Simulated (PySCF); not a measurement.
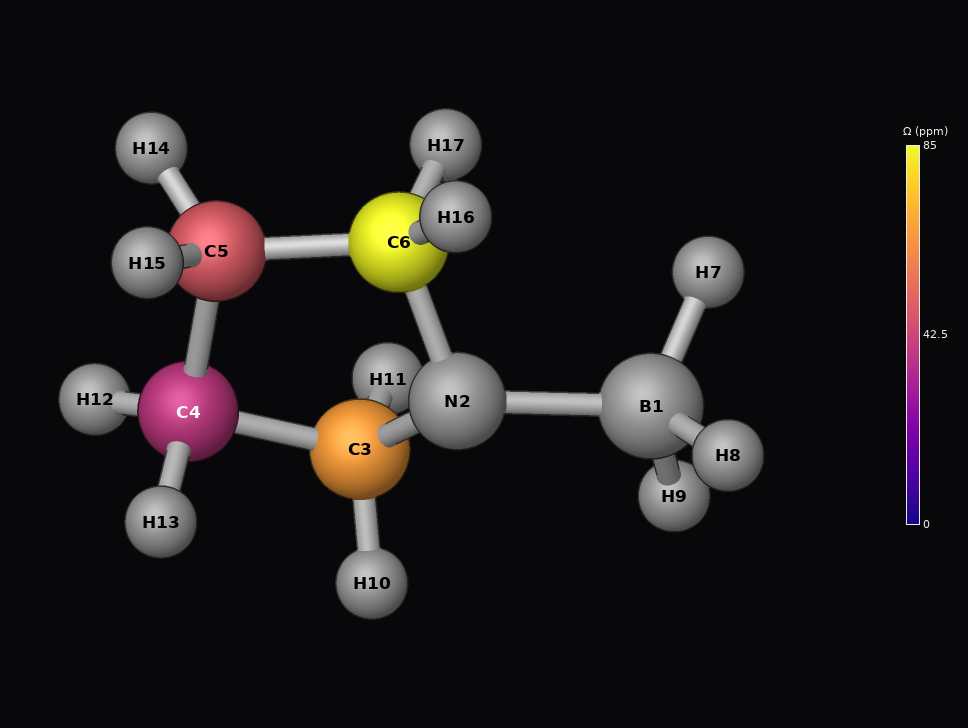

The C atoms are coloured by the span of their shielding tensor. The species has charge −1 and is a spin singlet. Geometry: a frame of a GFN2-xTB molecular-dynamics simulation, not a minimum. Properties computed with GIAO PBE0/pcSseg-1 NMR shielding, non-relativistic, gas phase (PySCF 2.14.0). Principal shieldings σ11 ≤ σ22 ≤ σ33, span Ω = σ33 − σ11, skew κ = 3(σiso − σ22)/Ω.

**Which C atom has the most anisotropic shielding?**

C6, with a span of 85 ppm.

Give the shielding tensors of the C atoms.

```tsv
atom	σ11	σ22	σ33	σiso	Ω	κ
C3	95.4	118.6	161.4	125.1	66.0	0.30
C4	123.4	148.9	162.3	144.9	38.9	−0.31
C5	126.0	164.3	174.9	155.0	48.9	−0.57
C6	82.2	123.0	166.9	124.0	84.7	0.04
```

Shieldings and span in ppm.

Time and hardware: the PBE0/pcSseg-1 NMR shielding run behind this (17 atoms in its input) took 49 s of wall time on one thread (processor not recorded).
